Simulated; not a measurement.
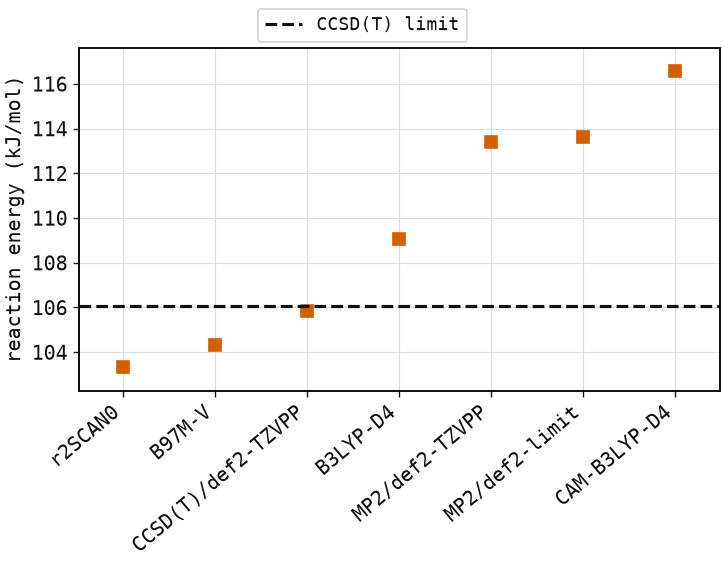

Electronic reaction energy of AlB₂SiH₅O (B[O][Al]1[BH][SiH2]1) + SiH₄ ([SiH4]) → AlBSi₂H₆ ([SiH3][Al]1[BH][SiH2]1) + BH₃O (BO) (SMILES in brackets) at several levels (functionals in def2-TZVPP unless a basis is named), isolated molecules at PBE0-D4 triple-zeta geometries, minima by their frequencies, no zero-point or thermal terms. The line is frozen-core CCSD(T) at the basis limit (MP2 extrapolated from triple and quadruple zeta, plus CCSD(T) less MP2 in a smaller set). No dispersion term is added to r2SCAN0. The distance of CCSD(T)/def2-TZVPP and MP2/def2-TZVPP to the limit includes basis error.

### What do zero-point energy and temperature add?

Zero-point change 9.9 kJ/mol; at 298.15 K and 1 bar the CCSD(T) limit plus thermal terms gives an enthalpy of reaction of 114.6 and a free energy of 111.2 kJ/mol (harmonic PBE0-D4 modes, ideal gas).

### Which level comes closest to the line (CCSD(T) limit), and which misses most?

Closest CCSD(T)/def2-TZVPP (105.8 kJ/mol), against 106.1 kJ/mol; farthest CAM-B3LYP-D4 (116.6 kJ/mol).

Note: one conformer of each flexible molecule.
